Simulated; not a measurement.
# CsClO₃ seen along its three axes

CsClO₃ (space group R3m, No. 160); a = 6.356 Å and c = 8.361 Å. Cell and atoms were relaxed with PBEsol.

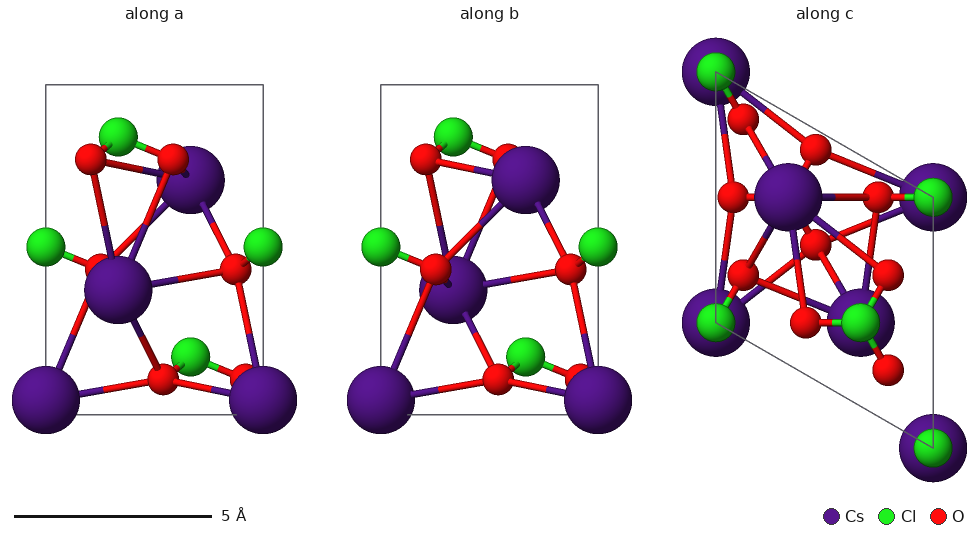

Down c the outline of the cell is a rhombus with angles of 60° and 120°, 6.36 Å on a side. The other two views show the cell's height c = 8.36 Å.

Atoms that lie behind one another merge in such a view: the 21 balls drawn show at 14 places down a, 14 places down b and 15 places down c.

This arrangement was built for the calculation; it isn't taken from a measured crystal.

Run time: 18 s on 4 threads of Intel Xeon Platinum 8259CL at 2.50GHz (Skylake/Cascade Lake), shared host (cell relaxation, PBEsol, CsClO3, 5 atoms, k-mesh 6×6×6, cutoff 420 eV).
